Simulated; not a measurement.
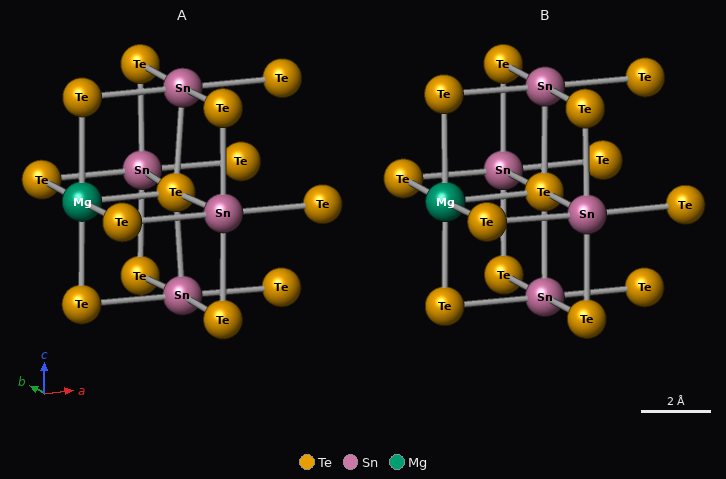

Two geometries of a defect cell of composition Te₃₂Sn₃₀Mg, drawn at one scale. One is the start of a relaxation, the other its converged end. The picture is a ball-and-stick view of the atoms within 5.0 Å of the atom that moves most (axes of the cell of the calculation (origin shifted)), seen slightly off an axis.

Computed with DFT, PBEsol, PAW, plane waves. Set-up: plane-wave cutoff 420 eV; k-point mesh 1 × 1 × 1; mesh shifted by (0.25, 0.25, 0.25); no spin polarisation; atoms relaxed in a fixed cell; force threshold 0.03 eV/Å; at most 80 steps.

### Which of the two is the end point?

Structure A is the relaxed one. The largest moves, 0.17 Å, are those of Te atoms. Largest moves by element: Te 0.17 Å, Sn 0.12 Å, Mg 0.02 Å. The cell doesn't change. Among the contacts that change: Mg–Te 3.104 → 2.947 Å, Mg–Te 3.210 → 3.107 Å, Mg–Te 3.187 → 3.094 Å, Sn–Te 3.157 → 3.092 Å. Bond angles that change, for instance: Sn–Te–Sn 178.6° → 171.9°, Sn–Te–Mg 89.5° → 93.4°, Sn–Te–Mg 90.2° → 94.0°. Over 3 geometry steps the energy falls by 0.353 eV per cell of the calculation. The largest force component goes from 0.46 to 0.023 eV/Å. Cost: 8.4 s on 1 × NVIDIA H100 80GB HBM3 with 4 threads of AMD EPYC 7R13 Processor, peak memory 1.8 GiB.
